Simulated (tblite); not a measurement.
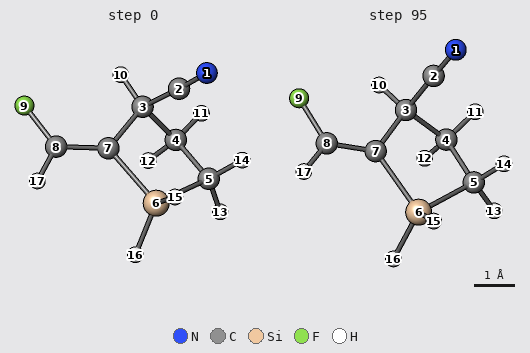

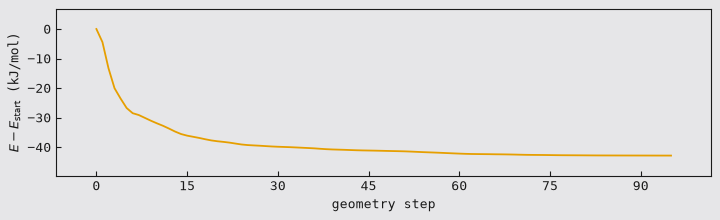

First and last geometry of a relaxation of C6H8FNSi, with the history of the run. The picture is a ball-and-stick view, seen at a tilt.

Level of theory: GFN2-xTB geometry optimisation, gas phase (tblite 0.8.0). 

**What do the curves and the structures tell?**

It converged. Over 95 geometry steps the energy falls by 42.9 kJ/mol. The atom that moves furthest after the best rigid fit is N1 (0.77 Å). By element the largest moves are N 0.77 Å, H 0.63 Å, F 0.47 Å, C 0.46 Å, Si 0.25 Å. Some distances before and after: Si6–H16 1.430 → 1.465 Å, C2–C3 1.478 → 1.445 Å, C4–H11 1.122 → 1.092 Å, C4–C5 1.506 → 1.531 Å. Among the angles between lasting bonds that change: H13–C5–H14 114.0° → 106.9°, C7–C8–H17 118.6° → 125.3°, C4–C3–C7 101.9° → 107.9°. Among other motions, torsion angles change about C3–C7 by about 20°.

A run of the GFN2-xTB geometry optimisation behind this (17 atoms in its input) took 1.1 s of wall time on one thread of Arm Neoverse N1, with a peak memory of 0.18 GiB. The host was shared with other jobs.
